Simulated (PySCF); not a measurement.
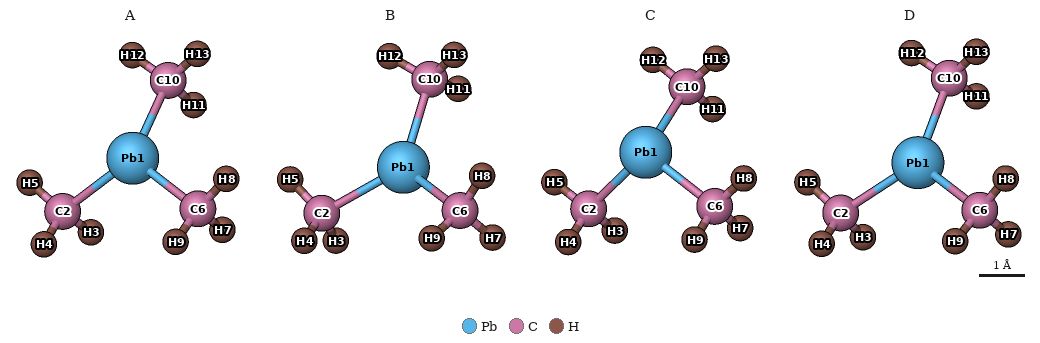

4 geometries from one relaxation of C$_{3}$H$_{9}$Pb (charge +1), in shuffled order. A ball-and-stick model, seen at a tilt.

All numbers below come from PySCF 2.14.0, RKS B3LYP, Pb def2-SVP with ECP60, C def2-SVP, H def2-SVP; non-relativistic Hamiltonian with scalar-relativistic core potentials; density fitting. Set-up: symmetry kept (C3v).

Q: Order the frames from highest to lowest energy.

A: C, A, D, B. They are steps 0, 2, 4, 10, at +0.915 eV, +0.191 eV, +0.070 eV relative to the last. The energy falls by 0.915 eV in 10 geometry steps. Largest force component: 2 eV/Å at the start, 0.015 eV/Å at the end. The atom that moves furthest after the best rigid fit is Pb1 (0.75 Å). By element the largest moves are Pb 0.75 Å, H 0.51 Å, C 0.20 Å. Some distances before and after: Pb1–C10 2.185 → 2.252 Å, C10–H11 1.090 → 1.101 Å. Bond angles that change, for instance: C2–Pb1–C6 108.9° → 120.0°, Pb1–C10–H11 109.5° → 106.4°, H12–C10–H13 109.5° → 112.3°.

Run time: the PySCF run behind this (13 atoms in its input) took 45 s of wall time on 2 threads of Intel Xeon 6975P-C (Granite Rapids). The host was shared, so the time is rough.
